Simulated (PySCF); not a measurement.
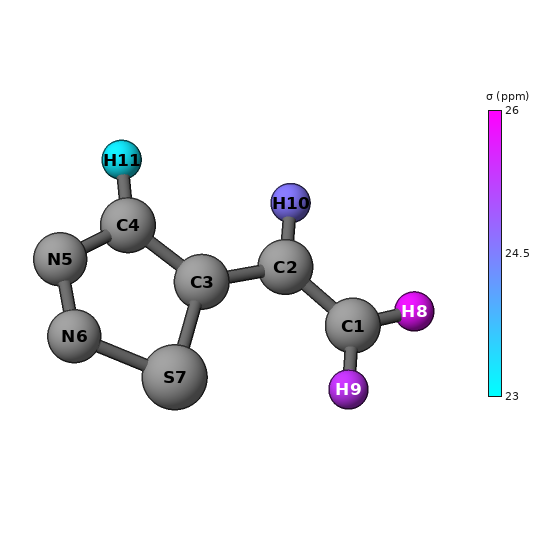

Atoms are coloured by their isotropic NMR shieldings (H only, the others grey). The computed structure is the end point of a GFN2-xTB optimisation. No frequency run is at hand to confirm it as a minimum. Properties computed with GIAO PBE0/pcSseg-1 NMR shielding, non-relativistic, gas phase (PySCF 2.14.0).

### Which H atom is the most shielded (lowest chemical shift)?

H8 (25.75 ppm).

### Which H atom is the least shielded (highest chemical shift)?

H11 (23.24 ppm).

### How wide is the range of H shifts?

2.51 ppm.

List the isotropic NMR shieldings of the H atoms.

```csv
atom,σ (ppm)
H8,25.75
H9,25.35
H10,24.58
H11,23.24
```

The PBE0/pcSseg-1 NMR shielding run behind this (11 atoms in its input) took 55 s of wall time on one thread (processor not recorded).
